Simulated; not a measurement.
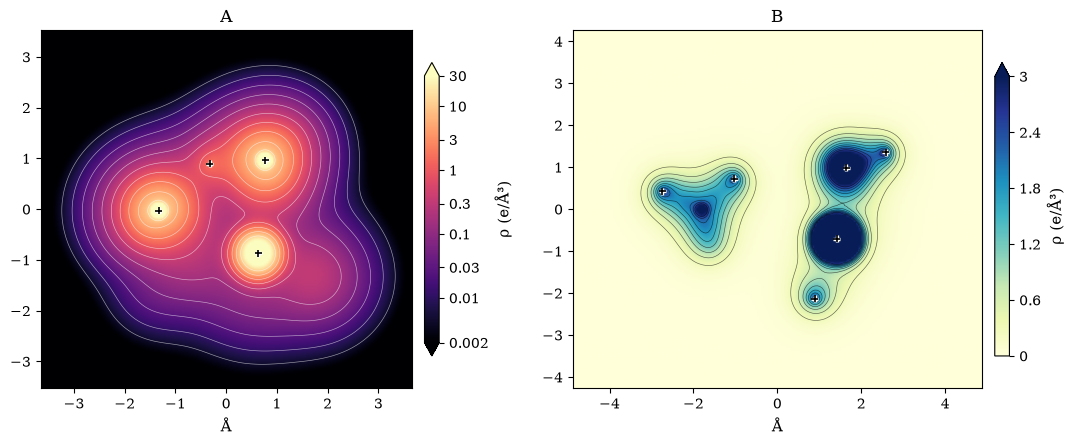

The total electron density of 2 systems, each on a plane through atoms (crosses mark nuclei in the plane).

Theory: RKS PBE0-D4/def2-TZVPP.

System 1: AlF2H3O3, the plane of atoms O2, Al1 and O6. A transition-state structure; geometry: PBE0-D4/def2-TZVP.

```yaml
atoms:
  - { symbol: Al, position_ang: [-0.7162, -0.3155, -0.0296] }
  - { symbol: O, position_ang: [0.6928, -0.8971, 1.0062] }
  - { symbol: F, position_ang: [-0.9642, -1.5499, -1.1038] }
  - { symbol: F, position_ang: [-2.0815, 0.2688, 0.6723] }
  - { symbol: H, position_ang: [1.0506, 0.1318, 0.8302] }
  - { symbol: O, position_ang: [0.5846, 1.3332, 0.3590] }
  - { symbol: O, position_ang: [0.2996, 0.9244, -1.0308] }
  - { symbol: H, position_ang: [1.2552, -1.6102, 0.6918] }
  - { symbol: H, position_ang: [-0.1207, 1.7146, -1.3953] }
```

System 2: GaH2N···C2H6, the plane of atoms Ga1, N4 and H12. The product side of a reaction path; geometry: PBE0-D4/def2-TZVP; a saddle point, not a minimum.

```csv
atom,x (Å),y (Å),z (Å)
Ga,-1.7085,-1.1876,0.9254
C,0.4879,1.0939,-0.0471
C,1.5786,0.0894,-0.3766
N,-2.4748,-0.8945,-0.5607
H,-0.4457,0.8580,-0.5672
H,-0.8194,-1.2079,2.1705
H,0.7747,2.1046,-0.3466
H,0.2890,1.1321,1.0295
H,1.3046,-0.9256,-0.0735
H,2.5171,0.3354,0.1256
H,1.7727,0.0585,-1.4507
H,-3.2765,-1.4562,-0.8289
```

**Which map belongs to which system?**

Panel A is system 1, AlF2H3O3: the plane holds Al, O and H. Al–O (1.84 Å): the density is about 0.66 e/Å³ at the midpoint. Panel B is system 2, GaH2N···C2H6: the plane holds Ga, N and H. Ga1···H5 (2.83 Å): the density falls to about 0.05 e/Å³ on the way.

Run times: of two timed runs behind this (PBE0-D4/def2-TZVPP; inputs of 9 to 12 atoms), the shorter needed 1.9 s of wall time and the longer 2.3 s, on 8 threads of Intel Xeon Platinum 8259CL. Launch command: `dft run in.yaml --threads 8 --pin off --events-out ev --progress --plain --max-ram 19148MiB`. The hosts were shared with other jobs. The program was a development build.
